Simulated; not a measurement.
# H started at a bond centre in perovskite SrZrO3, 41 atoms, charge 0, part 2 of 3

unnamed code, PAW. The steps go on from the part before.

### Step 3. HSE06 single point

The input, in.yaml:

```yaml
crystal:
  lattice:
    - [8.260000, 0.000000, 0.000000]
    - [0.000000, 8.260000, 0.000000]
    - [0.000000, 0.000000, 8.260000]
  atoms:
    - { symbol: Sr, position: [0.987312, 0.003622, 0.990599] }
    - { symbol: Sr, position: [0.987212, 0.993971, 0.479283] }
    - { symbol: Sr, position: [0.015393, 0.500138, 0.008285] }
    - { symbol: Sr, position: [0.011017, 0.507187, 0.518404] }
    - { symbol: Sr, position: [0.490304, 0.003189, 0.986974] }
    - { symbol: Sr, position: [0.482789, 0.999001, 0.489366] }
    - { symbol: Sr, position: [0.512640, 0.499482, 0.018007] }
    - { symbol: Sr, position: [0.532483, 0.506514, 0.515012], spin: 0.111 }
    - { symbol: Zr, position: [0.252479, 0.253053, 0.252952], spin: 0.111 }
    - { symbol: Zr, position: [0.253882, 0.248032, 0.754339], spin: 0.111 }
    - { symbol: Zr, position: [0.250569, 0.751251, 0.248108] }
    - { symbol: Zr, position: [0.253852, 0.750031, 0.751177] }
    - { symbol: Zr, position: [0.752924, 0.251376, 0.251308] }
    - { symbol: Zr, position: [0.753657, 0.250258, 0.750617] }
    - { symbol: Zr, position: [0.750596, 0.752210, 0.248737] }
    - { symbol: Zr, position: [0.753212, 0.753145, 0.752193] }
    - { symbol: O, position: [0.285595, 0.283536, 0.002333] }
    - { symbol: O, position: [0.218574, 0.183011, 0.504919], spin: 0.111 }
    - { symbol: O, position: [0.290148, 0.713297, 0.999553] }
    - { symbol: O, position: [0.215091, 0.781452, 0.499576] }
    - { symbol: O, position: [0.723433, 0.212434, 0.000660] }
    - { symbol: O, position: [0.783312, 0.294442, 0.501349] }
    - { symbol: O, position: [0.716489, 0.791828, 0.000118] }
    - { symbol: O, position: [0.787764, 0.714224, 0.500350] }
    - { symbol: O, position: [0.001631, 0.209032, 0.222372] }
    - { symbol: O, position: [0.004357, 0.288478, 0.782521] }
    - { symbol: O, position: [0.999609, 0.794911, 0.215788] }
    - { symbol: O, position: [0.003041, 0.712263, 0.784282] }
    - { symbol: O, position: [0.502654, 0.290374, 0.278547], spin: 0.111 }
    - { symbol: O, position: [0.503580, 0.211010, 0.719890], spin: 0.111 }
    - { symbol: O, position: [0.500875, 0.710730, 0.284916] }
    - { symbol: O, position: [0.503513, 0.786596, 0.711971] }
    - { symbol: O, position: [0.296800, 0.000311, 0.222555] }
    - { symbol: O, position: [0.228511, 0.998184, 0.800621] }
    - { symbol: O, position: [0.190467, 0.503492, 0.259494], spin: 0.111 }
    - { symbol: O, position: [0.281557, 0.498152, 0.711607], spin: 0.111 }
    - { symbol: O, position: [0.720736, 0.001648, 0.296905] }
    - { symbol: O, position: [0.799676, 0.001187, 0.723007] }
    - { symbol: O, position: [0.778226, 0.502261, 0.204958] }
    - { symbol: O, position: [0.710628, 0.501704, 0.780469] }
    - { symbol: H, position: [0.285166, 0.377763, 0.469310], spin: 0.111 }
  symmetry: { detect: false }
kpoints:
  mp_grid: { grid: [1, 1, 1], shift: [0.25, 0.25, 0.25] }
hamiltonian:
  xc: hse06
magnetization:
  spin_polarized: true
scf:
  occupations: { method: fermi_dirac, width: 0.01 }
output:
  forces: true
  eigenvalues: true
  populations: true
  eigenstates: { kpoints: [[0.25, 0.25, 0.25]], e_range: [-6.0, 6.0], localisation: true }
```

On the command line:

```bash
$ dft run in.yaml --threads 2 --pin off --max-ram 30400MiB --runs-dir r --events-out ev --progress --plain --backend cuda --devices 0, --max-vram 18GiB
```

Output:

```text
Pseudopotentials: kind: paw
Functional definition: HSE06
  parameter a = 0.25
  parameter omega = 0.11/bohr
  exchange = pbe_x - a*pbe_x_sr(omega) + a*exact_x_sr(omega)
  correlation = pbe_c
Crystal: 41 atoms, lattice volume = 563.560 Å³
Basis set: ecut = 420 eV, 11067 PW (Γ), exchange–correlation on 120×120×120 points (8 copies of the dense FFT grid, shifted against one another)
Bands: 202, of which v1, the nominal top of the filled ones, is band 161 counted from 1 (160 counted from 0)
Symmetry: 1 space group operations
k-points: 1
Non-local potential: Sr, projectors of the file, l = 0: 3, l = 1: 2, l = 2: 2
Non-local potential: Zr, projectors of the file, l = 0: 3, l = 1: 2, l = 2: 2, l = 3: 2
Non-local potential: O, projectors of the file, l = 0: 2, l = 1: 2, l = 2: 1
Non-local potential: H, projectors of the file, l = 0: 2, l = 1: 1
PAW form: soft (Blöchl's): semilocal exchange-correlation on the pseudo side does not see the compensation charge
PAW frozen core: Sr, regenerated for the run's functional, and the local potential with it (the file was generated under x = pbe(κ = 0.804, μ = 0.2195149727645171), c = pbe(β = 0.06672455060314922))
PAW frozen core: Zr, regenerated for the run's functional, and the local potential with it (the file was generated under x = pbe(κ = 0.804, μ = 0.2195149727645171), c = pbe(β = 0.06672455060314922))
PAW frozen core: O, regenerated for the run's functional, and the local potential with it (the file was generated under x = pbe(κ = 0.804, μ = 0.2195149727645171), c = pbe(β = 0.06672455060314922))
PAW one-centre angular grid: Sr, 110 points (default); XC on 64 Gauss nodes
PAW one-centre angular grid: Zr, 590 points (default); XC on 64 Gauss nodes
PAW one-centre angular grid: O, 110 points (default); XC on 96 Gauss nodes
PAW one-centre angular grid: H, 110 points (default); XC on 64 Gauss nodes
Initial density: superposition of atomic densities (chi_scale 0.1, normalization cell, long waves kept (reshape's long-wave potential 0.03 eV rms))
Starting moments: Σ|m| = 0.999 μB on 9 of 41 sites
Initial wavefunctions: pseudopotential atomic-orbital guess
Functional: x = pbe(κ = 0.804, μ = 0.2195149727645171), c = pbe(β = 0.06672455060314922), warm-up for x = pbe(κ = 0.804, μ = 0.2195149727645171) + 0.25 (exact − pbe) at short range (hse, ω = 0.20786987370883472 Å⁻¹), c = pbe(β = 0.06672455060314922); HSE06 as pw.x's `hse` composes it (authors' and Libxc's form: `xc: wpbeh`)
iter 1 solved again at ethr=3.45e-3 eV; its pass at ethr=1.00e-1 eV (dr2=1.11e1 eV) is discarded
SCF iter   1: F=—  HF=-75529.928376 eV  |F-HF|=—  |Δ(HF+E_count)|=         —  Δρ=2.65e-2 (↑2.57e-2 ↓2.65e-2)  dr2=1.22e1  dr2_m=1.87e-1  M=1.000 μB ∫|m|=1.057 μB  β_m=0.30  ethr=3.45e-3  ⟨swp⟩=15.0  Hψ=2356  notcnv=0
preconditioner: auto → none  [insulator: Δε(μ)=0.222 eV  Ē_g=13.130 eV  σ=0.010 eV  W_gap=1.00  n_scr=146 (ndim 8)  ℏωp=24.3 eV  f_vac=0.000  D(μ)=0.00/eV (n_scr^D=0)]
SCF iter   2: F=—  HF=-75527.924631 eV  |F-HF|=—  |Δ(HF+E_count)|=    2.00e0  Δρ=1.59e-2 (↑1.59e-2 ↓1.58e-2)  dr2=4.17e0  dr2_m=1.06e-1  M=1.000 μB ∫|m|=1.058 μB  β_m=0.30  ethr=3.45e-3  ⟨swp⟩=5.5  Hψ=899  notcnv=0
SCF iter   3: F=—  HF=-75527.981746 eV  |F-HF|=—  |Δ(HF+E_count)|=   5.71e-2  Δρ=7.98e-3 (↑7.02e-3 ↓7.98e-3)  dr2=6.20e-1  dr2_m=6.57e-2  M=1.000 μB ∫|m|=1.060 μB  β_m=0.30  ethr=1.30e-3  ⟨swp⟩=7.0  Hψ=1124  notcnv=0
SCF iter   4: F=—  HF=-75528.193632 eV  |F-HF|=—  |Δ(HF+E_count)|=   2.12e-1  Δρ=4.67e-3 (↑4.67e-3 ↓4.43e-3)  dr2=1.73e-1  dr2_m=3.51e-2  M=1.000 μB ∫|m|=1.059 μB  β_m=0.30  ethr=1.93e-4  ⟨swp⟩=7.0  Hψ=944  notcnv=0
SCF iter   5: F=—  HF=-75528.275201 eV  |F-HF|=—  |Δ(HF+E_count)|=   8.16e-2  Δρ=2.74e-3 (↑2.63e-3 ↓2.74e-3)  dr2=3.48e-2  dr2_m=2.09e-2  M=1.000 μB ∫|m|=1.062 μB  β_m=0.30  ethr=5.39e-5  ⟨swp⟩=6.0  Hψ=918  notcnv=0
iter 6 solved again at ethr=6.22e-7 eV; its pass at ethr=1.08e-5 eV (dr2=2.00e-3 eV) is discarded
SCF iter   6: F=—  HF=-75528.304064 eV  |F-HF|=—  |Δ(HF+E_count)|=   2.89e-2  Δρ=1.59e-3 (↑1.59e-3 ↓1.57e-3)  dr2=2.07e-3  dr2_m=1.20e-2  M=1.000 μB ∫|m|=1.063 μB  β_m=0.30  ethr=6.22e-7  ⟨swp⟩=3.0  Hψ=1923  notcnv=0
SCF iter   7: F=—  HF=-75528.311850 eV  |F-HF|=—  |Δ(HF+E_count)|=   7.79e-3  Δρ=1.19e-3 (↑1.19e-3 ↓1.17e-3)  dr2=4.86e-4  dr2_m=6.97e-3  M=1.000 μB ∫|m|=1.064 μB  β_m=0.30  ethr=6.22e-7  ⟨swp⟩=6.0  Hψ=1025  notcnv=0
Mixer restart at iter 7: flushing history
spin-set hold released at iteration 7 (site moments contracting): the magnetisation degrees of freedom join the quasi-Newton model from the next iteration; the mixer history was flushed
SCF iter   8: F=—  HF=-75528.316292 eV  |F-HF|=—  |Δ(HF+E_count)|=   4.44e-3  Δρ=9.03e-4 (↑8.97e-4 ↓9.03e-4)  dr2=2.21e-4  dr2_m=4.07e-3  M=1.000 μB ∫|m|=1.065 μB  β_m=0.65  ethr=1.51e-7  ⟨swp⟩=5.0  Hψ=880  notcnv=0
SCF iter   9: F=—  HF=-75528.323193 eV  |F-HF|=—  |Δ(HF+E_count)|=   6.90e-3  Δρ=2.08e-4 (↑2.08e-4 ↓2.07e-4)  dr2=9.29e-4  dr2_m=4.54e-5  M=1.000 μB ∫|m|=1.069 μB  β_m=0.52  ethr=6.89e-8  ⟨swp⟩=6.5  Hψ=1400  notcnv=0
SCF iter  10: F=-75528.322989 eV  HF=-75528.323062 eV  |F-HF|=7.27e-5  |Δ(HF+E_count)|=   1.31e-4  Δρ=9.37e-5 (↑9.17e-5 ↓9.37e-5)  dr2=1.08e-4  dr2_m=2.08e-5  M=1.000 μB ∫|m|=1.069 μB  ethr=6.89e-8  ⟨swp⟩=4.0  Hψ=1097  notcnv=0
SCF 1 stopped early in 10 iterations: F = -75528.322989 eV  dr2 = 1.08e-4
Initial density: handed on by an earlier stage of this run
Starting moments: Σ|m| = 0.999 μB on 9 of 41 sites; this step starts from the density that it was given
Initial wavefunctions: those handed on with the density
Functional: x = pbe(κ = 0.804, μ = 0.2195149727645171) + 0.25 (exact − pbe) at short range (hse, ω = 0.20786987370883472 Å⁻¹), c = pbe(β = 0.06672455060314922); HSE06 as pw.x's `hse` composes it (authors' and Libxc's form: `xc: wpbeh`)
Exchange kernel: α = 0.2500, screened, ω = 0.2079 Å⁻¹, Wigner–Seitz truncation, v(0) = 798.7033 eV·Å³, q-mesh 1×1×1, nearest image of the exchange supercell L = 8.26 Å, pair-density grid 40×40×40, without the augmentation charges, whose exchange is taken in its separable form (sized by the pseudopotential files, 60×60×60 at the most)
Frozen-core exchange: fock
SCF iter   1: F=—  HF=-75564.604973 eV  |F-HF|=—  |Δ(HF+E_count)|=         —  Δρ=5.56e-3 (↑5.53e-3 ↓5.56e-3)  dr2=1.07e0  dr2_m=2.33e-3  M=1.000 μB ∫|m|=1.104 μB  β_m=0.30  ethr=3.38e-7  ⟨swp⟩=10.0  Hψ=2327  notcnv=0
preconditioner: auto → none  [insulator: Δε(μ)=2.698 eV  Ē_g=15.460 eV  σ=0.010 eV  W_gap=1.00  n_scr=146 (ndim 8)  ℏωp=24.3 eV  f_vac=0.000  D(μ)=0.00/eV (n_scr^D=0)]
SCF iter   2: F=—  HF=-75564.466522 eV  |F-HF|=—  |Δ(HF+E_count)|=   1.38e-1  Δρ=3.41e-3 (↑3.38e-3 ↓3.41e-3)  dr2=2.62e-1  dr2_m=1.93e-3  M=1.000 μB ∫|m|=1.107 μB  β_m=0.40  ethr=3.38e-7  ⟨swp⟩=6.0  Hψ=1920  notcnv=0
SCF iter   3: F=—  HF=-75564.423802 eV  |F-HF|=—  |Δ(HF+E_count)|=   4.27e-2  Δρ=2.75e-3 (↑2.70e-3 ↓2.75e-3)  dr2=8.63e-2  dr2_m=5.59e-4  M=1.000 μB ∫|m|=1.111 μB  β_m=0.52  ethr=3.38e-7  ⟨swp⟩=6.0  Hψ=1981  notcnv=0
SCF iter   4: F=—  HF=-75564.398394 eV  |F-HF|=—  |Δ(HF+E_count)|=   2.54e-2  Δρ=9.24e-4 (↑9.24e-4 ↓9.15e-4)  dr2=2.23e-2  dr2_m=2.85e-4  M=1.000 μB ∫|m|=1.113 μB  β_m=0.49  ethr=3.38e-7  ⟨swp⟩=5.5  Hψ=1762  notcnv=0
SCF iter   5: F=—  HF=-75564.394853 eV  |F-HF|=—  |Δ(HF+E_count)|=   3.54e-3  Δρ=5.97e-4 (↑5.97e-4 ↓5.93e-4)  dr2=9.68e-3  dr2_m=9.75e-5  M=1.000 μB ∫|m|=1.114 μB  β_m=0.63  ethr=3.38e-7  ⟨swp⟩=5.0  Hψ=1209  notcnv=0
SCF iter   6: F=—  HF=-75564.392961 eV  |F-HF|=—  |Δ(HF+E_count)|=   1.89e-3  Δρ=1.56e-4 (↑1.56e-4 ↓1.35e-4)  dr2=5.37e-4  dr2_m=1.64e-5  M=1.000 μB ∫|m|=1.115 μB  β_m=0.53  ethr=3.38e-7  ⟨swp⟩=5.0  Hψ=1351  notcnv=0
SCF iter   7: F=-75564.392811 eV  HF=-75564.392825 eV  |F-HF|=1.38e-5  |Δ(HF+E_count)|=   1.36e-4  Δρ=4.98e-5 (↑4.71e-5 ↓4.98e-5)  dr2=2.26e-5  dr2_m=4.65e-6  M=1.000 μB ∫|m|=1.115 μB  ethr=1.64e-7  ⟨swp⟩=5.0  Hψ=933  notcnv=0
SCF 2 stopped early in 7 iterations: F = -75564.392811 eV  dr2 = 2.26e-5
  Residual-converged pass: ⟨swp⟩=5.0  Hψ=1257  notcnv=0  max |occ|·‖R‖ = 6.1e-6 eV (tolerance 6.7e-6 eV)  dr2=2.23e-5  dr2_m=4.70e-6  dr2_onsite=2.28e-6  max |Δocc| = 0.0e0
hybrid outer 1: dexx = +1.778e-1 eV, tail = 1.30e-4 eV
SCF iter   1: F=—  HF=-75564.391813 eV  |F-HF|=—  |Δ(HF+E_count)|=         —  Δρ=2.37e-5 (↑2.37e-5 ↓2.10e-5)  dr2=2.71e-6  dr2_m=1.08e-6  M=1.000 μB ∫|m|=1.115 μB  β_m=0.30  ethr=2.03e-7  ⟨swp⟩=6.0  Hψ=1138  notcnv=0
preconditioner: auto → none  [insulator: Δε(μ)=2.869 eV  Ē_g=15.297 eV  σ=0.010 eV  W_gap=1.00  n_scr=146 (ndim 8)  ℏωp=24.3 eV  f_vac=0.000  D(μ)=0.00/eV (n_scr^D=0)]
SCF iter   2: F=—  HF=-75564.391815 eV  |F-HF|=—  |Δ(HF+E_count)|=   2.38e-6  Δρ=1.84e-5 (↑1.84e-5 ↓1.66e-5)  dr2=1.19e-6  dr2_m=7.71e-7  M=1.000 μB ∫|m|=1.115 μB  β_m=0.53  ethr=7.89e-10  ⟨swp⟩=6.0  Hψ=1090  notcnv=0
SCF iter   3: F=—  HF=-75564.391816 eV  |F-HF|=—  |Δ(HF+E_count)|=   6.13e-7  Δρ=6.46e-6 (↑5.92e-6 ↓6.46e-6)  dr2=2.03e-7  dr2_m=1.45e-7  M=1.000 μB ∫|m|=1.116 μB  β_m=0.57  ethr=3.69e-10  ⟨swp⟩=6.0  Hψ=1059  notcnv=0
SCF iter   4: F=—  HF=-75564.391816 eV  |F-HF|=—  |Δ(HF+E_count)|=   3.85e-8  Δρ=3.75e-6 (↑3.75e-6 ↓3.05e-6)  dr2=5.38e-8  dr2_m=4.61e-8  M=1.000 μB ∫|m|=1.116 μB  β_m=0.64  ethr=6.05e-11  ⟨swp⟩=7.0  Hψ=1132  notcnv=0
SCF iter   5: F=—  HF=-75564.391816 eV  |F-HF|=—  |Δ(HF+E_count)|=   3.49e-8  Δρ=1.52e-6 (↑1.21e-6 ↓1.52e-6)  dr2=2.32e-8  dr2_m=2.74e-9  M=1.000 μB ∫|m|=1.116 μB  β_m=0.63  ethr=1.59e-11  ⟨swp⟩=7.0  Hψ=1106  notcnv=0
SCF iter   6: F=—  HF=-75564.391816 eV  |F-HF|=—  |Δ(HF+E_count)|=   5.01e-9  Δρ=6.90e-7 (↑6.71e-7 ↓6.90e-7)  dr2=5.81e-9  dr2_m=5.54e-10  M=1.000 μB ∫|m|=1.116 μB  β_m=0.57  ethr=7.04e-12  ⟨swp⟩=6.0  Hψ=975  notcnv=0
SCF iter   7: F=—  HF=-75564.391816 eV  |F-HF|=—  |Δ(HF+E_count)|=   1.67e-9  Δρ=1.97e-7 (↑1.97e-7 ↓1.92e-7)  dr2=3.21e-10  dr2_m=1.34e-10  M=1.000 μB ∫|m|=1.116 μB  β_m=0.68  ethr=4.19e-12 (applied; sched 1.76e-12)  ⟨swp⟩=6.5  Hψ=894  notcnv=0
SCF iter   8: F=-75564.391816 eV  HF=-75564.391816 eV  |F-HF|=2.04e-10  |Δ(HF+E_count)|=  5.82e-11  Δρ=1.19e-7 (↑1.13e-7 ↓1.19e-7)  dr2=2.41e-10  dr2_m=8.42e-12  M=1.000 μB ∫|m|=1.116 μB  ethr=3.40e-12 (applied; sched 1.00e-12)  ⟨swp⟩=2.5  Hψ=726  notcnv=0
SCF 3 converged in 8 iterations: F = -75564.391816 eV  dr2 = 2.41e-10
  Residual-converged pass: ⟨swp⟩=3.0  Hψ=870  notcnv=0  max |occ|·‖R‖ = 1.9e-7 eV (tolerance 2.7e-7 eV)  dr2=2.89e-10  dr2_m=1.01e-11  dr2_onsite=1.62e-11  max |Δocc| = 0.0e0
hybrid outer 2: dexx = +2.393e-6 eV, tail = 9.04e-9 eV, Δε = 2.51e-3 eV (about 2.49e-5 eV left of the loop's levels), ΔF = 2.83e-3 eV/Å (tail 1.26e-4)
NSCF: frozen V_eff on 1 k-points
this state was not tested for a lower state beside it, because the functional holds exact exchange (a hybrid, or Hartree-Fock), whose exchange loop this test does not read (fock_operator); the stability check (scf.self_checks: high) cannot read this state: a pseudopotential is PAW: the check reads norm-conserving sets alone
hybrid SCF converged: 2 outer / 15 inner (+10 warm-up), last move |dexx| = 2.39e-6 eV, tail = 9.04e-9 eV
Magnetization: 1.0000 μB (161.0000 up, 160.0000 down)
Absolute magnetization: 1.1172 μB (∫|ρ↑−ρ↓|, with the PAW one-centre terms)
Spin contamination: 0.0068 ħ² per cell (⟨S²⟩ above its minimum at these occupations)
Per-site moments (μB) at R_I (Å): [(1.2130587048568147e-5, 1.0462985714910906), (0.004365168591641691, 1.0217302635989685), (0.002110163838941455, 1.043353786237737), (0.001122347670517373, 1.0392512888511996), (0.00010040267390320892, 1.038794970819717), (-2.7313153678384482e-5, 1.0427911750354735), (2.748707169556767e-5, 1.053276234827991), (0.01253558192447804, 0.9626985224962314), (0.009791048 [...]
Free energy (F): -75564.391816 eV
Harris-Foulkes:  -75564.391816 eV  (|F-HF|=2.04e-10)
Internal energy: -75564.391816 eV  (E = F + TS)
E sigma→0 (E₀):  -75564.391816 eV
Fermi energy:    10.711432 eV
--- Per-component energies (eV) ---
  E_band       = -1941.500486
  E_kinetic    = 8898.739535
  E_local      = -17769.894547  (includes V_loc(G=0)·N_el)
  E_nonlocal   = 3326.907345
  E_hartree    = 5577.448819
  E_xc         = -3598.368001
  E_vxc        = -4089.058936  (∫ρ·V_xc dr)
  E_exx        = -910.704563  (= α·E_x^exact, valence–valence)
  E_paw        = -48989.299701  (= ΣΔE_a)
  E_vpaw       = -1641.740095  (= ΣTr[D̂ρ^β])
  E_aug_tail   = 0.057576  (compensation charges beyond the density's cutoff)
  E_ewald      = -22092.509530
  E_core_change = -6.768753  (= ΣΔE_core)
  E_smearing   = -0.000000  (= −TS)
  E_closure    = 0.000005  (closes the sum)
  Σ components = -75564.391816   (vs F -75564.391816, Δ=0.00e0)
--- Forces (eV/Å), atoms counted from 1 ---
  atom   1  Sr     0.01764703    -0.00473400     0.00929841
  atom   2  Sr     0.01328576    -0.00501897     0.02232826
  atom   3  Sr     0.00336080     0.00247565    -0.00769245
  atom   4  Sr    -0.00495616     0.00378953    -0.01481720
  atom   5  Sr     0.00764417    -0.00244605     0.01172010
  atom   6  Sr     0.01804331    -0.00563927     0.01179155
  atom   7  Sr    -0.02638318    -0.00035227    -0.02392993
  atom   8  Sr    -0.02448860     0.00482602    -0.00099638
  atom   9  Zr    -0.02942377    -0.06386727    -0.15698170
  atom  10  Zr     0.01195211     0.04367454     0.04730781
  atom  11  Zr    -0.00635672    -0.03570085    -0.02110130
  atom  12  Zr     0.00466120    -0.04478351     0.02801695
  atom  13  Zr    -0.01060279     0.00594075    -0.01820247
  atom  14  Zr    -0.00071814    -0.00310099     0.01839083
  atom  15  Zr     0.00816280    -0.00969734    -0.01490811
  atom  16  Zr    -0.00192849     0.00006773     0.01588994
  atom  17  O     -0.03682739    -0.06018597    -0.01431138
  atom  18  O      0.04290038     0.18229120    -0.04440894
  atom  19  O     -0.04778223     0.07188184    -0.00762742
  atom  20  O      0.04165361    -0.03521381     0.00083532
  atom  21  O      0.03288699     0.05191217     0.00160805
  atom  22  O     -0.02282361    -0.06410508    -0.00452584
  atom  23  O      0.04366966    -0.05639854     0.00438745
  atom  24  O     -0.04522259     0.04642449    -0.00563866
  atom  25  O      0.00969251     0.05909562     0.03610063
  atom  26  O     -0.00614304    -0.06229302    -0.03916742
  atom  27  O     -0.01171372    -0.04949453     0.03160686
  atom  28  O     -0.01989885     0.06075375    -0.03690414
  atom  29  O     -0.02452685    -0.04652788    -0.01013608
  atom  30  O      0.01119531     0.05240666     0.02003082
  atom  31  O     -0.00113517     0.05405185    -0.03119807
  atom  32  O      0.02132016    -0.03992210     0.04319280
  atom  33  O     -0.05046627     0.01037073     0.02565801
  atom  34  O      0.01861373    -0.00073382    -0.05139752
  atom  35  O      0.08346324    -0.03191486    -0.00185105
  atom  36  O     -0.02892500     0.01893191     0.10616782
  atom  37  O      0.02902803     0.00064526    -0.05275958
  atom  38  O     -0.05851385     0.00072976     0.02077183
  atom  39  O     -0.02430966     0.00647117     0.06164262
  atom  40  O      0.05488851    -0.00029237    -0.03569044
  atom  41  H      0.00908549    -0.05431824     0.07749875
  max |Σ_I F_I| component: 8.73e-6 eV/Å
--- Band table (eV) ---
  k-point 0 ↑: bands = [... 148 lower levels ..., "7.0467", "7.0658", "7.1441", "7.1709", "7.2029", "7.2229", "7.4083", "7.4592", "7.4855", "7.5647", "7.5819", "7.6282", "9.2759", "13.5159", "13.6244", "13.6367", "13.7590", "13.7990", "13.9065", "14.4714", "14.5272", "14.5612", "14.6026", "14.6417", ... 30 higher levels ...]
  k-point 0 ↓: bands = [... 148 lower levels ..., "7.0863", "7.0907", "7.1645", "7.1918", "7.2360", "7.2503", "7.4490", "7.4870", "7.5234", "7.5975", "7.6456", "7.6720", "12.1470", "13.5294", "13.6314", "13.6479", "13.7644", "13.8157", "13.9969", "14.4956", "14.5366", "14.5739", "14.6166", "14.6531", ... 30 higher levels ...]
--- Löwdin populations: 41 sites ---
  site symbol       q [e]    m [muB]
     0     Sr      8.2435     0.0008
     1     Sr      8.2439     0.0026
     2     Sr      8.2437     0.0011
     3     Sr      8.2456     0.0015
     4     Sr      8.2439     0.0000
     5     Sr      8.2468     0.0013
     6     Sr      8.2446     0.0002
     7     Sr      8.2467     0.0094
     8     Zr     10.6090     0.0344
     9     Zr     10.5665    -0.0135
    10     Zr     10.5720     0.0012
    11     Zr     10.5749     0.0035
    12     Zr     10.5767     0.0023
    13     Zr     10.5752     0.0001
    14     Zr     10.5799     0.0003
    15     Zr     10.5814    -0.0002
    16      O      6.9193    -0.0012
    17      O      6.8952     0.2727
    18      O      6.9353     0.0017
    19      O      6.9503     0.0012
    20      O      6.9431     0.0005
    21      O      6.9468     0.0002
    22      O      6.9335    -0.0000
    23      O      6.9668     0.0031
    24      O      6.9430     0.0006
    25      O      6.9441     0.0001
    26      O      6.9502     0.0004
    27      O      6.9488    -0.0001
    28      O      6.9270     0.0192
    29      O      6.9403     0.0007
    30      O      6.9484    -0.0002
    31      O      6.9458     0.0000
    32      O      6.9514     0.0001
    33      O      6.9429     0.0021
    34      O      6.9317     0.0881
    35      O      6.9299     0.0336
    36      O      6.9530     0.0003
    37      O      6.9403     0.0000
    38      O      6.9496     0.0000
    39      O      6.9598     0.0008
    40      H      1.1039     0.5167
  spilling = 0.008428 (of n_electrons = 321.000000)
```

Run time: 61 s. Hardware: 1 × NVIDIA H100 80GB HBM3 with 2 threads of AMD EPYC 7R13, shared host; peak host memory 2 GiB.

Top filled level 9.276 eV, lowest empty level 12.147 eV: 2.87 eV apart at the single k point (¼, ¼, ¼).

Frontier states and how far they spread:

```
level (eV)  spin  filling  atoms sharing it  main element  its share  largest atom
      0.00    up     1.00               4.6             O       0.54    H41 (0.37)
      2.87  down     0.00               4.7             O       0.41    H41 (0.39)
```

The largest force by HSE06 is 0.19 eV/Å, on O18: the geometry is not this level's minimum.

Largest Löwdin moments: H41 +0.52, O18 +0.27, O35 +0.09, Zr9 +0.03, O36 +0.03.

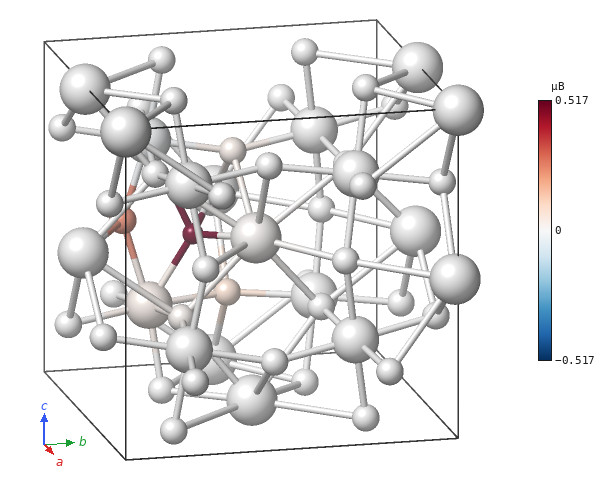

The cell with each atom coloured by its Löwdin moment.

(Continued in part 3 of 3.)
